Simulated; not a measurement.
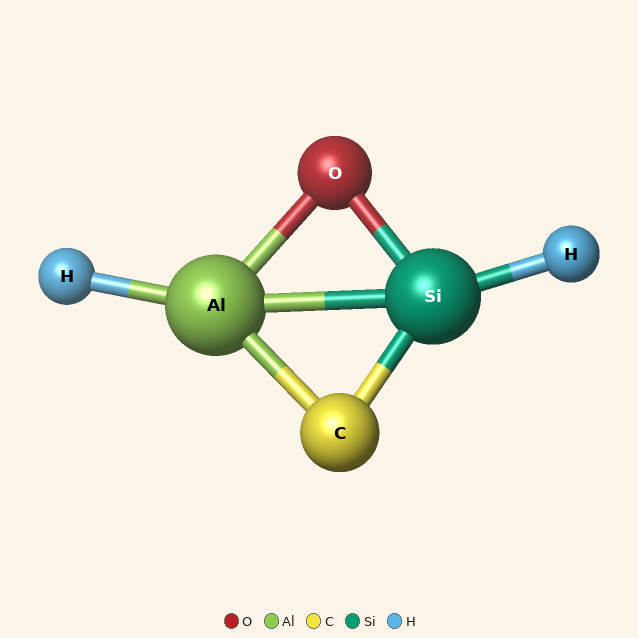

Every bond is drawn as one stick, whatever its order.

State: charge −1, singlet. The geometry was computed by an optimisation with PBE-D4/def2-SVPD. No frequency run is at hand to confirm it as a minimum.

Count the atoms of each element.

CH2AlOSi(-), 6 atoms: 1 carbon, 2 hydrogen, 1 aluminium, 1 oxygen and 1 silicon.

How many sets of symmetry-equivalent atoms are there?

6: 1 O, 1 Al, 1 C, 1 Si, 1 H, 1 H.

How many bonds of each kind are drawn?

1 Al–O, 1 C–Al, 1 O–Si, 1 Al–H, 1 C–Si, 1 Al–Si, 1 Si–H. Sticks follow a distance rule.

The run behind this (6 atoms in its input) took 11 s (wall time) on 2 threads of Arm Neoverse V2. The host was shared with other jobs. The program was a development build.
